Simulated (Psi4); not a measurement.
# H2 (hydrogen) at BHLYP/aug-cc-pVTZ

What is the vertical singlet–triplet gap of H2 (hydrogen) at BHLYP/aug-cc-pVTZ? 

Program for the calculation: Psi4 1.11.

9 further runs of the same task are left out: 7 that didn't finish, 2 set aside as unsound or not needed.

## 1. The molecule

H2 has 2 atoms, charge 0, and is taken as a singlet. As SMILES, `[H][H]`. The shape is that of a PBE0-D4/def2-TZVP optimisation.

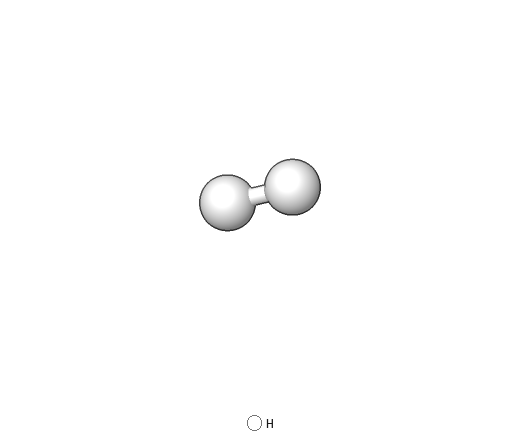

Viewed from a chosen angle; hydrogen white.

## 2. Energy and forces at BHLYP/aug-cc-pVTZ

The input, input.json:

```json
{
  "schema_name": "qcschema_input",
  "schema_version": 1,
  "molecule": {
    "schema_name": "qcschema_molecule",
    "schema_version": 2,
    "symbols": ["H", "H"],
    "geometry": [0.60338955, -0.18746083, 0.31274967, -0.60338955, 0.18746083, -0.31274967],
    "molecular_charge": 0,
    "molecular_multiplicity": 1,
    "fix_symmetry": "c1"
  },
  "driver": "gradient",
  "model": {
    "method": "bhhlyp",
    "basis": "aug-cc-pVTZ"
  },
  "keywords": {
    "puream": true,
    "e_convergence": 1e-09,
    "d_convergence": 1e-08,
    "scf_type": "pk",
    "dft_radial_points": 99,
    "dft_spherical_points": 590,
    "scf_properties": ["MULLIKEN_CHARGES", "WIBERG_LOWDIN_INDICES", "DIPOLE"]
  }
}
```

Command:

```console
$ psi4 --qcschema input.json -n 1 --memory 1600MB
```

stdout:

```text
[...]
  Running in c1 symmetry.
[...]
  Nuclear repulsion =    0.709214244738328
[...]
  Multiplicity = 1
[...]
  Nalpha       = 1
  Nbeta        = 1
[...]
    Number of basis functions: 46
[...]
   @RKS iter   1:    -1.16903892129241   -2.66144e-01   9.48740e-04 ADIIS/DIIS
[...]
   @RKS iter   5:    -1.17006325527646   -1.16620e-11   2.30247e-09 DIIS
[...]
    Orbital Energies [Eh]
    ---------------------
    Doubly Occupied:
       1A     -0.499532
    Virtual:
       2A      0.030701     3A      0.031648     4A      0.133082
       5A      0.144858     6A      0.144858     7A      0.240241
       8A      0.255414     9A      0.255414    10A      0.349238
      11A      0.363856    12A      0.650010    13A      0.696890
      14A      0.696890    15A      0.803851    16A      0.803851
      17A      0.814860    18A      0.815318    19A      0.815318
      20A      0.957913    21A      0.963060    22A      0.963060
      23A      0.979007    24A      0.979007    25A      1.396480
[...]
  @RKS Final Energy:    -1.17006325527646
   => Energetics <=
    Nuclear Repulsion Energy =              0.7092142447383283
    One-Electron Energy =                  -2.4986633658288815
    Two-Electron Energy =                   0.9851751668932283
    DFT Exchange-Correlation Energy =      -0.3657893010791325
    Empirical Dispersion Energy =           0.0000000000000000
    VV10 Nonlocal Energy =                  0.0000000000000000
    Total Energy =                         -1.1700632552764574
[...]
 Multipole Moments:
 ------------------------------------------------------------------------------------
     Multipole            Electronic (a.u.)      Nuclear  (a.u.)        Total (a.u.)
 ------------------------------------------------------------------------------------
 L = 1.  Multiply by 2.5417464519 to convert [e a0] to [Debye]
 Dipole X            :         -0.0000000            0.0000000           -0.0000000
 Dipole Y            :         -0.0000000            0.0000000           -0.0000000
 Dipole Z            :          0.0000000            0.0000000            0.0000000
 Magnitude           :                                                    0.0000000
[...]
  Mulliken Charges: (a.u.)
   Center  Symbol    Alpha    Beta     Spin     Total
       1     H     0.50000  0.50000  0.00000  0.00000
       2     H     0.50000  0.50000  0.00000 -0.00000
   Total alpha =  1.00000, Total beta =  1.00000, Total charge =  0.00000
  Wiberg Bond Indices using Orthogonal Lowdin Orbitals:
[...]
  -Total Gradient:
     Atom            X                  Y                   Z
    ------   -----------------  -----------------  -----------------
       1        0.006508384602     0.000000000000     0.000000000000
       2       -0.006508384602    -0.000000000000     0.000000000000
[...]
```

The result, in JSON:

```text
{
 "driver": "gradient",
 "model": {
  "method": "bhhlyp",
  "basis": "aug-cc-pVTZ"
 },
 "success": true,
 "return_result": [0.006508384601733169, 5.361044555075649e-16, 8.542176852345728e-18, -0.00650838460173378, -4.170731247383585e-16, 6.433863894023213e-16],
 "properties": {
  "calcinfo_nbasis": 46,
  "calcinfo_nmo": 46,
  "calcinfo_nalpha": 1,
  "calcinfo_nbeta": 1,
  "calcinfo_natom": 2,
  "nuclear_repulsion_energy": 0.7092142447383283,
  "return_energy": -1.1700632552764574,
  "return_gradient": [0.006508384601733169, 5.361044555075649e-16, 8.542176852345728e-18, -0.00650838460173378, -4.170731247383585e-16, 6.433863894023213e-16],
  "scf_one_electron_energy": -2.4986633658288815,
  "scf_two_electron_energy": 0.9851751668932283,
  "scf_xc_energy": -0.3657893010791325,
  "scf_dipole_moment": [-4.631711680858075e-14, -2.9001741217672786e-16, 1.197163050775239e-16],
  "scf_total_energy": -1.1700632552764574,
  "scf_total_gradient": [0.006508384601733169, 5.361044555075649e-16, 8.542176852345728e-18, -0.00650838460173378, -4.170731247383585e-16, 6.433863894023213e-16],
  "scf_iterations": 5
 }
}
```

Wall time 1.6 s (1 thread of AMD EPYC 9R45 (Zen 5), shared host); peak memory 0.36 GiB.

## 3. The triplet: a single-point energy at UBHLYP/aug-cc-pVTZ

The input, h2.py:

```python
import psi4

psi4.set_memory('1600 MB')
psi4.set_num_threads(1)
psi4.core.set_output_file('h2.out', False)

mol = psi4.geometry("""
0 3
H      0.319300    -0.099200     0.165500
H     -0.319300     0.099200    -0.165500
symmetry c1
""")

psi4.set_options({
    'basis': 'aug-cc-pVTZ',
    'reference': 'uks',
    'puream': True,
    'e_convergence': 1e-09,
    'd_convergence': 1e-08,
    'scf_type': 'pk',
    'dft_radial_points': 99,
    'dft_spherical_points': 590,
    'maxiter': 100,
})

e_tot, wfn = psi4.energy('bhhlyp', molecule=mol, return_wfn=True)
print(f'total energy {e_tot:.8f} hartree = {e_tot * 27.211386:.5f} eV')
for k, v in sorted(psi4.core.scalar_variables().items()):
    print(f'{k:45s} {v:18.10f}')
```

Command:

```console
$ python h2.py
```

h2.out:

```text
[...]
  Running in c1 symmetry.
[...]
  Nuclear repulsion =    0.709214241018519
[...]
  Multiplicity = 3
[...]
  Nalpha       = 2
  Nbeta        = 0
[...]
    Number of basis functions: 46
[...]
   @UKS iter   1:    -0.74673582863536    1.56159e-01   3.03450e-03 ADIIS/DIIS
[...]
   @UKS iter   7:    -0.78371536825037   -1.19308e-10   5.62833e-09 DIIS
[...]
   @S^2 Observed:                2.000000000E+00
[...]
    Orbital Energies [Eh]
    ---------------------
    Alpha Occupied:
       1A     -0.766307     2A     -0.149048
    Alpha Virtual:
       3A      0.005377     4A      0.056201     5A      0.102371
       6A      0.102371     7A      0.193633     8A      0.222436
       9A      0.222436    10A      0.293854    11A      0.298349
      12A      0.564590    13A      0.641541    14A      0.641541
      15A      0.690031    16A      0.690031    17A      0.741538
      18A      0.741538    19A      0.745424    20A      0.894809
      21A      0.913614    22A      0.913615    23A      0.930889
      24A      0.930889    25A      1.263911    26A      1.699640
[...]
  @UKS Final Energy:    -0.78371536825037
   => Energetics <=
    Nuclear Repulsion Energy =              0.7092142410185193
    One-Electron Energy =                  -1.8439714629470900
    Two-Electron Energy =                   0.6637139047175540
    DFT Exchange-Correlation Energy =      -0.3126720510393490
    Empirical Dispersion Energy =           0.0000000000000000
    VV10 Nonlocal Energy =                  0.0000000000000000
    Total Energy =                         -0.7837153682503657
[...]
 Multipole Moments:
 ------------------------------------------------------------------------------------
     Multipole            Electronic (a.u.)      Nuclear  (a.u.)        Total (a.u.)
 ------------------------------------------------------------------------------------
 L = 1.  Multiply by 2.5417464519 to convert [e a0] to [Debye]
 Dipole X            :          0.0000000            0.0000000            0.0000000
 Dipole Y            :         -0.0000000            0.0000000           -0.0000000
 Dipole Z            :          0.0000000            0.0000000            0.0000000
 Magnitude           :                                                    0.0000000
[...]
```

Standard output:

```text
total energy -0.78371537 hartree = -21.32598 eV
CURRENT ENERGY                                     -0.7837153683
CURRENT REFERENCE ENERGY                           -0.7837153683
DD SOLVATION ENERGY                                 0.0000000000
DFT FUNCTIONAL TOTAL ENERGY                        -0.7837153683
DFT TOTAL ENERGY                                   -0.7837153683
DFT VV10 ENERGY                                     0.0000000000
DFT XC ENERGY                                      -0.3126720510
GRID ELECTRONS ALPHA                                2.0000211966
GRID ELECTRONS BETA                                 0.0000000000
GRID ELECTRONS TOTAL                                2.0000211966
NUCLEAR REPULSION ENERGY                            0.7092142410
ONE-ELECTRON ENERGY                                -1.8439714629
PCM POLARIZATION ENERGY                             0.0000000000
PE ENERGY                                           0.0000000000
SCF ITERATION ENERGY                               -0.7837153683
SCF ITERATIONS                                      7.0000000000
SCF TOTAL ENERGY                                   -0.7837153683
TWO-ELECTRON ENERGY                                 0.6637139047
XC GRID RADIAL POINTS                              99.0000000000
XC GRID SPHERICAL POINTS                          590.0000000000
XC GRID TOTAL POINTS                           114122.0000000000
```

Run time: 2.1 s. Hardware: 1 thread of AMD EPYC 9R45 (Zen 5), shared host; peak memory 0.36 GiB.

## 4. What came out

Level: BHLYP/aug-cc-pVTZ.

| quantity | value |
| --- | --- |
| singlet: total energy | -1.17006 Eh |
| singlet: dipole moment | 0.00 D |
| singlet: HOMO energy | -13.59 eV |
| singlet: LUMO energy | 0.84 eV |
| singlet: HOMO–LUMO gap | 14.43 eV |
| singlet: largest force on an atom | 0.335 eV/Å |
| triplet: total energy | -0.78372 Eh |
| triplet: dipole moment | 0.00 D |
| triplet: HOMO energy (highest over α and β) | -4.06 eV |
| triplet: ⟨S²⟩ | 2.000 |
| vertical energy of the triplet above the singlet | 10.513 eV |

In words: At this shape the triplet lies 10.51 eV (1014 kJ/mol) above the singlet. The largest force (singlet) is 0.33 eV/Å: the shape isn't a stationary point for this species at this level.
